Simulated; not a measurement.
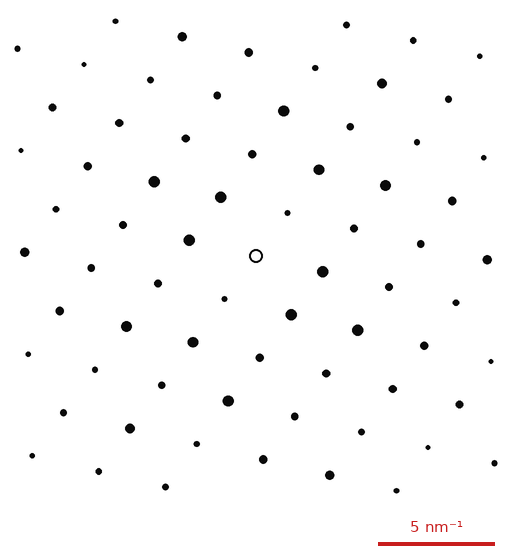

Simulated selected-area electron diffraction pattern (200 kV, kinematic approximation, thin crystal, B = 0.8 Å² for all atoms).

Phase: PaBr₃, space group Ama2 (No. 40), a = 8.78 Å, b = 8.64 Å, c = 6.64 Å. Structure: the geometry relaxed at fixed volume with the program, DFT PBE, scalar-relativistic, plane waves, PAW; the starting structure was generated, so it need not be a known form of this composition.

```
Pa Br
1.0
     8.77835    0.00000    0.00000
     0.00000    8.64397    0.00000
     0.00000    0.00000    6.63771
Pa Br
4 12
Direct
  0.75000 0.58902 0.09640
  0.25000 0.41098 0.09640
  0.75000 0.08902 0.59640
  0.25000 0.91098 0.59640
  0.75000 0.93252 0.97845
  0.25000 0.06748 0.97845
  0.43697 0.68343 0.96257
  0.93697 0.31657 0.96257
  0.56303 0.31657 0.96257
  0.06303 0.68343 0.96257
  0.75000 0.43252 0.47845
  0.25000 0.56748 0.47845
  0.43697 0.18343 0.46257
  0.93697 0.81657 0.46257
  0.56303 0.81657 0.46257
  0.06303 0.18343 0.46257
```

**Measure the pattern against the scale bar and name the zone.**

The spots form a centred rectangular net whose two shortest vectors correspond to d = 4.32 Å and 3.37 Å, 67.0° apart. They index as 0 2 0 and 2 1 -1, so the zone axis is ±[102] (or an equivalent direction of <102>).

**Which reflections of this zone are missing, and why?**

The lattice centring (A) removes all reflections that break k + l = 2n.

Run time: the PBE fixed-volume relaxation behind this (8 atoms in its input) took 7.6 min of wall time on 4 threads (processor not recorded). The program was a development build.
